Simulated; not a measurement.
Band-structure calculation, with input and output: Ga5Sb2As3 (part 1 of 2)

- system: Ga5Sb2As3 (10 atoms in the cell)
- method: DFT PBEsol, scalar-relativistic, plane waves, PAW, no spin polarisation

The structure was made by a generator, so it may or may not be a known phase.

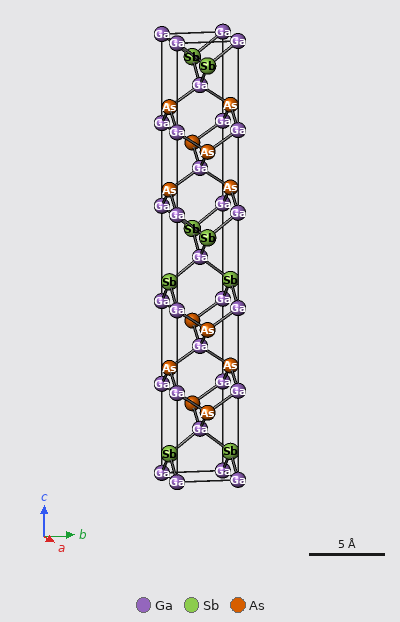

Figure 1. The structure as given in the input (ball-and-stick view of the cell 2 times as large as that of the calculation, set on its symmetry axes, seen slightly off an axis). An atom can appear more than once, as a periodic image.

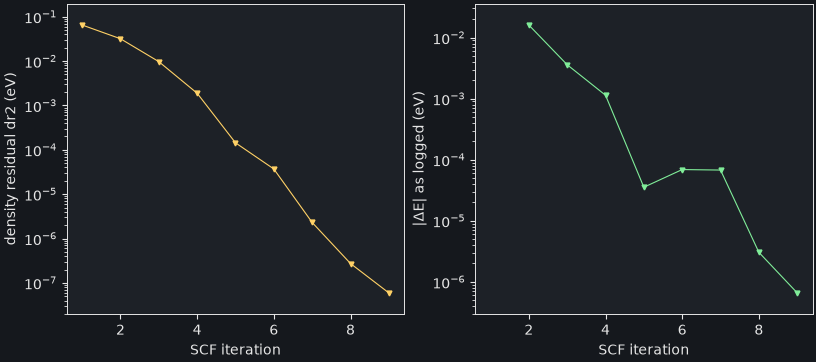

Figure 2. Convergence of the self-consistent field: density residual dr2 and size of the energy change against the SCF iteration. The residual falls at every step.

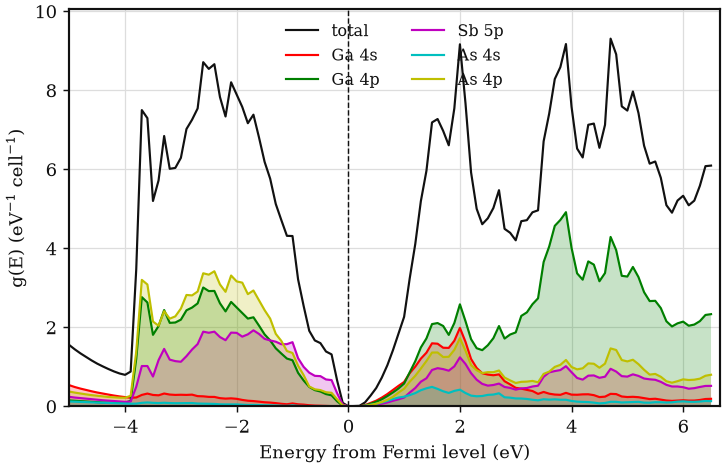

Figure 3. Density of states (projected on Löwdin-orthogonalised atomic shells), with energies from the Fermi level.

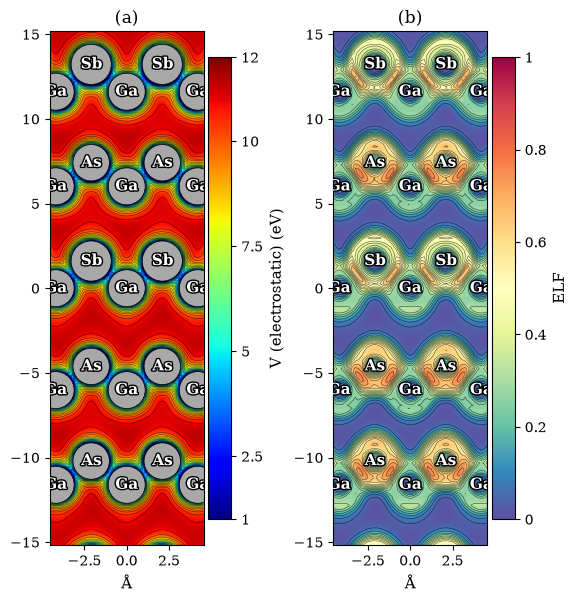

Figure 4. (a) electrostatic potential energy of an electron; (b) ELF on the (010) plane of the conventional cell. Grey discs, where drawn, cover atomic cores. Atoms in the plane: Ga, Sb and As. Ga–As (2.52 Å): the ELF peaks at about 0.80 between the atoms, which marks a covalent bond. Ga–Sb (2.64 Å): the ELF peaks at about 0.70 between the atoms. The strong features right at Ga lie inside the PAW spheres (semicore, d or f shells) and say nothing about bonding. Outside the cores the potential energy rises away from the atoms and is highest about 2.5 Å from the nearest atoms; outside the discs it spans about 10 eV, and its zero is arbitrary. In a PAW calculation such maps are meaningful between the atoms, not at the nuclei.

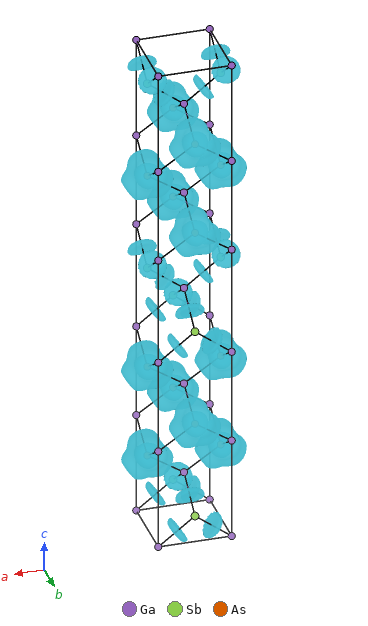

Figure 5. Isosurface of the electron localisation function at 0.6 (cyan), seen at an oblique angle. Only the valence region is drawn (cores and ρ < 0.01 e/Å³ removed). Sticks mark near contacts. The outline is the cell set on symmetry axes. Profiles from the grid: Ga–As (2.52 Å): the ELF peaks at about 0.80 between the atoms, which marks a shared electron pair. Ga–Sb (2.64 Å): the ELF peaks at about 0.70 between the atoms.

The input and output of the run follow.

**The input**
```yaml
crystal:
  lattice:
    - [-2.0995538, 2.0995538, 14.8275615]
    - [2.0995538, -2.0995538, 14.8275615]
    - [2.0995538, 2.0995538, -14.8275615]
  atoms:
    - { symbol: Ga, position: [0.0, 0.0, 0.0] }
    - { symbol: Ga, position: [0.608502, 0.608502, 0.0] }
    - { symbol: Ga, position: [0.202923, 0.202923, 0.0] }
    - { symbol: Ga, position: [0.797077, 0.797077, 0.0] }
    - { symbol: Ga, position: [0.391498, 0.391498, 0.0] }
    - { symbol: Sb, position: [0.445841, 0.945841, 0.5] }
    - { symbol: Sb, position: [0.054159, 0.554159, 0.5] }
    - { symbol: As, position: [0.6557, 0.1557, 0.5] }
    - { symbol: As, position: [0.25, 0.75, 0.5] }
    - { symbol: As, position: [0.8443, 0.3443, 0.5] }
basis:
  ecutwfc: 420
kpoints:
  mp_grid: { grid: [12, 12, 12] }
  band_path:
    path:
      - [[0.0, 0.0, 0.0], [0.0, 0.0, 0.5], [0.25, 0.25, 0.25], [0.0, 0.5, 0.0], [0.0, 0.0, 0.0], [0.5, 0.5, -0.5], [0.2550125, 0.7449875, -0.2550125]]
      - [[-0.2550125, 0.2550125, 0.2550125], [0.0, 0.0, 0.0]]
      - [[0.0, 0.0, 0.5], [-0.010025, 0.010025, 0.5]]
      - [[0.5, 0.5, -0.010025], [0.5, 0.5, -0.5]]
    npoints: 14
hamiltonian:
  xc: pbesol
scf:
  occupations: { method: gaussian, width: 0.1 }
  n_extra_bands: 25
output:
  forces: true
  stress: true
  eigenvalues: true
  populations: true
  dos: { projected: true, de: 0.02, nscf_kmesh: { grid: [15, 15, 15] } }
  bader: true
  write_density: true
  write_potential: true
  elf: true
  volumetric_format: npy
```

Command:
```bash
dft run input.yaml --threads 4 --pin off --max-ram 8192MiB --backend cpu --events-out ev --progress --plain --runs-dir out
```

**Log**
```
basis.fft_grid_basis auto: the FFT boxes are laid along the combinations [[1, -1, 0], [0, 1, 0], [1, 0, 1]] of the cell's own vectors, 5.938, 15.122 and 4.199 Å long. The dense box has 40×108×30 points. Along the cell's own vectors, as sized, it would have 108×108×108, 9.72 times as many. Of the 8 symmetry operations that the crystal satisfies within crystal.symmetry.tolerance (time reversal apart; of a slab, those that keep its plane) the dense box along the cell's own vectors carries 8, and the one as laid loses 7 of those. basis.fft_grid_basis: typed keeps the cell's own vectors: state it where this run's energies or levels are differenced outside the engine with another run's, or held beside a run that keeps those vectors. Those combinations have planes normal to reciprocal vector 3, as the cell's own vectors have. Each planar average written beside output.write_density, output.write_potential has a row for each plane of the box: 30. The volumetric files lie along those combinations, not along the cell's own vectors: a cube or XSF file states them, and fields.json those of NumPy files.
scf.n_extra_bands = 25 over 70 filled bands (N_el = 140.0): the run solves 95 bands
Engine: dft, x86_64-unknown-linux-gnu
Pseudopotentials: kind: paw
Pseudopotential: Ga, paw, valence charge 13, recommended cutoff 420 eV (normal), Ga.paw
Pseudopotential: Sb, paw, valence charge 15, recommended cutoff 420 eV (normal), Sb.paw
Pseudopotential: As, paw, valence charge 15, recommended cutoff 420 eV (normal), As.paw
Functional definition: PBEsol
  exchange = pbesol_x
  correlation = pbesol_c
Crystal: 10 atoms, lattice volume = 261.447 Å³
Basis set: ecut = 420 eV, 5029 PW (Γ), FFT grids on a1−a2, a2, a1+a3, exchange–correlation on 80×216×60 points (8 copies of the dense FFT grid, shifted against one another)
Bands: 95, of which v1, the nominal top of the filled ones, is band 70 counted from 1 (69 counted from 0)
Symmetry: 8 space group operations
Space group: I-4m2 (ITA 119), of the structure as read, at distance tolerance 6.4e-5 Å
k-points: 163 of 1728 (time reversal used)
Non-local potential: Ga, projectors of the file, l = 0: 2, l = 1: 2, l = 2: 3, l = 3: 1
Non-local potential: Sb, projectors of the file, l = 0: 2, l = 1: 2, l = 2: 2, l = 3: 2
Non-local potential: As, projectors of the file, l = 0: 2, l = 1: 2, l = 2: 3, l = 3: 1
PAW form: soft (Blöchl's): semilocal exchange-correlation on the pseudo side does not see the compensation charge
PAW frozen core: Ga, regenerated for the run's functional, and the local potential with it (the file was generated under x = pbe(κ = 0.804, μ = 0.2195149727645171), c = pbe(β = 0.06672455060314922))
PAW frozen core: Sb, regenerated for the run's functional, and the local potential with it (the file was generated under x = pbe(κ = 0.804, μ = 0.2195149727645171), c = pbe(β = 0.06672455060314922))
PAW frozen core: As, regenerated for the run's functional, and the local potential with it (the file was generated under x = pbe(κ = 0.804, μ = 0.2195149727645171), c = pbe(β = 0.06672455060314922))
PAW one-centre angular grid: Ga, 590 points (default); XC on 64 Gauss nodes
PAW one-centre angular grid: Sb, 590 points (default); XC on 64 Gauss nodes
PAW one-centre angular grid: As, 590 points (default); XC on 64 Gauss nodes
Initial density: superposition of atomic densities (neutral atoms: chi_scale 0, normalization atom), corrected by the library's trained network
Initial wavefunctions: pseudopotential atomic-orbital guess
Functional: x = pbesol(κ = 0.804, μ = 0.12345679012345678), c = pbesol(β = 0.046)
SCF iter   1: F=—  HF=-45973.314784 eV  |F-HF|=—  |Δ(HF+E_count)|=         —  Δρ=3.18e-3  dr2=6.53e-2  ethr=1.77e-3  ⟨swp⟩=5.9  Hψ=59228  notcnv=0  defer=360
preconditioner: auto → Kerker (q_TF=auto, 2.459 Å⁻¹)  [metal: Δε(μ)=0.084 eV  Ē_g=15.579 eV  σ=0.100 eV  W_gap=0.40  n_scr=70 (ndim 8)  ℏωp=21.8 eV  f_vac=0.100  D(μ)=0.08/eV (n_scr^D=0)]
SCF iter   2: F=—  HF=-45973.298650 eV  |F-HF|=—  |Δ(HF+E_count)|=   1.61e-2  Δρ=2.04e-3  dr2=3.20e-2  ethr=4.67e-5  ⟨swp⟩=1.1  Hψ=17950  notcnv=0  defer=587
preconditioner: auto → Resta (q_TF=auto, 2.459 Å⁻¹)  ε∞=3.0  [insulator: Δε(μ)=0.260 eV  Ē_g=15.590 eV  σ=0.100 eV  W_gap=0.51  n_scr=70 (ndim 8)  ℏωp=21.8 eV  f_vac=0.098  D(μ)=0.08/eV (n_scr^D=0)  ε∞_Penn≈3.0]
SCF iter   3: F=—  HF=-45973.295048 eV  |F-HF|=—  |Δ(HF+E_count)|=   3.60e-3  Δρ=9.00e-4  dr2=9.75e-3  ethr=2.29e-5  ⟨swp⟩=3.0  Hψ=22367  notcnv=0  defer=587
SCF iter   4: F=—  HF=-45973.293903 eV  |F-HF|=—  |Δ(HF+E_count)|=   1.14e-3  Δρ=3.66e-4  dr2=1.89e-3  ethr=6.96e-6  ⟨swp⟩=3.0  Hψ=23819  notcnv=0  defer=587
SCF iter   5: F=—  HF=-45973.293938 eV  |F-HF|=—  |Δ(HF+E_count)|=   3.55e-5  Δρ=1.63e-4  dr2=1.44e-4  ethr=1.35e-6  ⟨swp⟩=2.0  Hψ=13930  notcnv=0  defer=611
SCF iter   6: F=—  HF=-45973.294007 eV  |F-HF|=—  |Δ(HF+E_count)|=   6.91e-5  Δρ=8.80e-5  dr2=3.70e-5  ethr=1.03e-7  ⟨swp⟩=2.0  Hψ=22319  notcnv=0  defer=615
SCF iter   7: F=—  HF=-45973.293940 eV  |F-HF|=—  |Δ(HF+E_count)|=   6.78e-5  Δρ=3.03e-5  dr2=2.30e-6  ethr=2.64e-8  ⟨swp⟩=2.0  Hψ=22621  notcnv=0  defer=973
SCF iter   8: F=—  HF=-45973.293943 eV  |F-HF|=—  |Δ(HF+E_count)|=   3.05e-6  Δρ=1.05e-5  dr2=2.73e-7  ethr=1.65e-9  ⟨swp⟩=2.0  Hψ=20126  notcnv=0  defer=973
SCF iter   9: F=-45973.293943 eV  HF=-45973.293943 eV  |F-HF|=1.95e-8  |Δ(HF+E_count)|=   6.60e-7  Δρ=5.52e-6  dr2=5.94e-8  ethr=7.14e-11  ⟨swp⟩=15.2  Hψ=122312  notcnv=0
SCF 1 converged in 9 iterations: F = -45973.293943 eV  dr2 = 5.94e-8
  greatest PAW one-centre occupation: 0.999 electrons in one spin orbital (limit 2), on the As atom at site 7 (counted from 0), in its partial waves of l = 2
NSCF: frozen V_eff on 130 k-points
NSCF: frozen V_eff on 288 k-points
SCF converged after 9 iterations
Free energy (F): -45973.293943 eV
Harris-Foulkes:  -45973.293943 eV  (|F-HF|=1.95e-8)
Internal energy: -45973.293511 eV  (E = F + TS)
E sigma→0 (E₀):  -45973.293727 eV
Entropy (-TS):   -0.000432 eV (-0.043 meV/atom)
Fermi energy:    7.436025 eV
```

A run of the PBEsol single point behind this (10 atoms in its input) needed 8.2 min of wall time on 4 threads of Intel Xeon Platinum 8259CL (Skylake/Cascade Lake), with a peak memory of 4.6 GiB. The host was shared with other jobs. The program was a development build.
